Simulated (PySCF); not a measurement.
## NMR shielding calculation, with input and output: C7H7F

System: C7H7F.
Method: GIAO PBE0/cc-pVDZ NMR shielding, non-relativistic, gas phase (PySCF 2.14.0).

The run did not end well. The geometry comes from this level: GFN2-xTB.

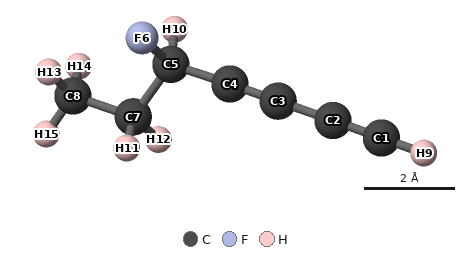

*The structure (ball-and-stick view, seen at a tilt; atoms are numbered from 1 in the order of the input).*

Bond lengths as drawn: C–C 1.20 to 1.53 Å, C–F 1.39 Å and C–H 1.05 to 1.10 Å.

Input:
```
{"job": {"kind": "nmr", "xc": "PBE0", "basis": "cc-pVDZ", "pop": false, "scf": {"diis": false, "max_cycle": 58}}, "charge": 0, "multiplicity": 1}
C      4.663699    -0.542293     0.120720
C      3.501203    -0.236131     0.052519
C      2.187917     0.104650    -0.016808
C      1.018709     0.389356    -0.108431
C     -0.386134     0.738493    -0.156787
F     -0.620630     1.846913     0.647886
C     -1.263826    -0.423727     0.318353
C     -2.745689    -0.104872     0.165228
H      5.676456    -0.806561     0.177802
H     -0.663434     1.049165    -1.176160
H     -1.031389    -0.620992     1.367097
H     -0.999444    -1.308184    -0.264884
H     -2.994829     0.796839     0.720126
H     -3.000317     0.050940    -0.881357
H     -3.346707    -0.925606     0.548679
```

The first line tells a small driver script what to run in PySCF; the rest is the geometry in Å.

Hardware: 1 CPU thread, shared host.

Launched with:
```bash
OMP_NUM_THREADS=1 python <driver script> task.json out
```

Log:
```
final grid: 127664 points
cycle   1  E = -370.1844118716  dE =  1.157e+00  |g| = 5.820e-01  |ddm| = 9.289e+00
cycle   2  E = -370.1452109753  dE =  3.920e-02  |g| = 7.717e-01  |ddm| = 3.885e+00
cycle   3  E = -370.0157854944  dE =  1.294e-01  |g| = 1.101e+00  |ddm| = 4.633e+00
cycle   4  E = -369.3959295527  dE =  6.199e-01  |g| = 2.052e+00  |ddm| = 8.914e+00
cycle   5  E = -367.9428912555  dE =  1.453e+00  |g| = 2.925e+00  |ddm| = 1.207e+01
cycle   6  E = -351.9662896874  dE =  1.598e+01  |g| = 7.649e+00  |ddm| = 5.203e+01
cycle   7  E = -233.8556220943  dE =  1.181e+02  |g| = 1.271e+01  |ddm| = 1.359e+02
cycle   8  E = -125.7539079064  dE =  1.081e+02  |g| = 1.629e+01  |ddm| = 1.803e+02
cycle   9  E = -17.5162674316  dE =  1.082e+02  |g| = 1.430e+01  |ddm| = 1.407e+02
cycle  10  E = -90.2746507014  dE = -7.276e+01  |g| = 1.430e+01  |ddm| = 1.449e+02
cycle  11  E = 66.1872952208  dE =  1.565e+02  |g| = 1.598e+01  |ddm| = 1.885e+02
cycle  12  E = -91.6845363468  dE = -1.579e+02  |g| = 1.369e+01  |ddm| = 1.858e+02
cycle  13  E = 70.9337840134  dE =  1.626e+02  |g| = 1.582e+01  |ddm| = 1.783e+02
cycle  14  E = -91.9322239331  dE = -1.629e+02  |g| = 1.362e+01  |ddm| = 1.782e+02
cycle  15  E = 71.4754299600  dE =  1.634e+02  |g| = 1.576e+01  |ddm| = 1.772e+02
cycle  16  E = -91.9414514868  dE = -1.634e+02  |g| = 1.362e+01  |ddm| = 1.771e+02
cycle  17  E = 71.5206666060  dE =  1.635e+02  |g| = 1.576e+01  |ddm| = 1.770e+02
cycle  18  E = -91.9421249849  dE = -1.635e+02  |g| = 1.362e+01  |ddm| = 1.770e+02
cycle  19  E = 71.5243080162  dE =  1.635e+02  |g| = 1.576e+01  |ddm| = 1.770e+02
cycle  20  E = -91.9421784763  dE = -1.635e+02  |g| = 1.362e+01  |ddm| = 1.770e+02
cycle  21  E = 71.5246003466  dE =  1.635e+02  |g| = 1.576e+01  |ddm| = 1.770e+02
cycle  22  E = -91.9421827666  dE = -1.635e+02  |g| = 1.362e+01  |ddm| = 1.770e+02
cycle  23  E = 71.5246238105  dE =  1.635e+02  |g| = 1.576e+01  |ddm| = 1.770e+02
cycle  24  E = -91.9421831110  dE = -1.635e+02  |g| = 1.362e+01  |ddm| = 1.770e+02
cycle  25  E = 71.5246256938  dE =  1.635e+02  |g| = 1.576e+01  |ddm| = 1.770e+02
cycle  26  E = -91.9421831386  dE = -1.635e+02  |g| = 1.362e+01  |ddm| = 1.770e+02
cycle  27  E = 71.5246258449  dE =  1.635e+02  |g| = 1.576e+01  |ddm| = 1.770e+02
cycle  28  E = -91.9421831408  dE = -1.635e+02  |g| = 1.362e+01  |ddm| = 1.770e+02
cycle  29  E = 71.5246258571  dE =  1.635e+02  |g| = 1.576e+01  |ddm| = 1.770e+02
cycle  30  E = -91.9421831410  dE = -1.635e+02  |g| = 1.362e+01  |ddm| = 1.770e+02
cycle  31  E = 71.5246258581  dE =  1.635e+02  |g| = 1.576e+01  |ddm| = 1.770e+02
cycle  32  E = -91.9421831410  dE = -1.635e+02  |g| = 1.362e+01  |ddm| = 1.770e+02
cycle  33  E = 71.5246258581  dE =  1.635e+02  |g| = 1.576e+01  |ddm| = 1.770e+02
cycle  34  E = -91.9421831410  dE = -1.635e+02  |g| = 1.362e+01  |ddm| = 1.770e+02
cycle  35  E = 71.5246258581  dE =  1.635e+02  |g| = 1.576e+01  |ddm| = 1.770e+02
cycle  36  E = -91.9421831410  dE = -1.635e+02  |g| = 1.362e+01  |ddm| = 1.770e+02
cycle  37  E = 71.5246258581  dE =  1.635e+02  |g| = 1.576e+01  |ddm| = 1.770e+02
cycle  38  E = -91.9421831410  dE = -1.635e+02  |g| = 1.362e+01  |ddm| = 1.770e+02
cycle  39  E = 71.5246258581  dE =  1.635e+02  |g| = 1.576e+01  |ddm| = 1.770e+02
cycle  40  E = -91.9421831410  dE = -1.635e+02  |g| = 1.362e+01  |ddm| = 1.770e+02
cycle  41  E = 71.5246258581  dE =  1.635e+02  |g| = 1.576e+01  |ddm| = 1.770e+02
cycle  42  E = -91.9421831410  dE = -1.635e+02  |g| = 1.362e+01  |ddm| = 1.770e+02
cycle  43  E = 71.5246258581  dE =  1.635e+02  |g| = 1.576e+01  |ddm| = 1.770e+02
cycle  44  E = -91.9421831410  dE = -1.635e+02  |g| = 1.362e+01  |ddm| = 1.770e+02
cycle  45  E = 71.5246258581  dE =  1.635e+02  |g| = 1.576e+01  |ddm| = 1.770e+02
cycle  46  E = -91.9421831410  dE = -1.635e+02  |g| = 1.362e+01  |ddm| = 1.770e+02
cycle  47  E = 71.5246258581  dE =  1.635e+02  |g| = 1.576e+01  |ddm| = 1.770e+02
cycle  48  E = -91.9421831410  dE = -1.635e+02  |g| = 1.362e+01  |ddm| = 1.770e+02
cycle  49  E = 71.5246258581  dE =  1.635e+02  |g| = 1.576e+01  |ddm| = 1.770e+02
cycle  50  E = -91.9421831410  dE = -1.635e+02  |g| = 1.362e+01  |ddm| = 1.770e+02
cycle  51  E = 71.5246258581  dE =  1.635e+02  |g| = 1.576e+01  |ddm| = 1.770e+02
cycle  52  E = -91.9421831410  dE = -1.635e+02  |g| = 1.362e+01  |ddm| = 1.770e+02
cycle  53  E = 71.5246258581  dE =  1.635e+02  |g| = 1.576e+01  |ddm| = 1.770e+02
cycle  54  E = -91.9421831410  dE = -1.635e+02  |g| = 1.362e+01  |ddm| = 1.770e+02
cycle  55  E = 71.5246258581  dE =  1.635e+02  |g| = 1.576e+01  |ddm| = 1.770e+02
cycle  56  E = -91.9421831410  dE = -1.635e+02  |g| = 1.362e+01  |ddm| = 1.770e+02
cycle  57  E = 71.5246258581  dE =  1.635e+02  |g| = 1.576e+01  |ddm| = 1.770e+02
cycle  58  E = -91.9421831410  dE = -1.635e+02  |g| = 1.362e+01  |ddm| = 1.770e+02
SCF not converged, last energy = -91.9421831410
```

Outcome:

| quantity | value |
| --- | --- |
| outcome | not converged |
| total energy | −91.942183 hartree |
| HOMO | −167.46 eV |
| LUMO | −166.10 eV |
| dipole moment | 497.18 D |
| wall time | 47 s |
| peak memory | 0.6 GiB |

What went wrong:

Some settings of this run were drawn to be unusual or wrong. The run did not converge. At least one of its steps failed, so the values that rest on that step are not results.

Hardware: one thread of Arm Neoverse V2. The machine was shared with other jobs.
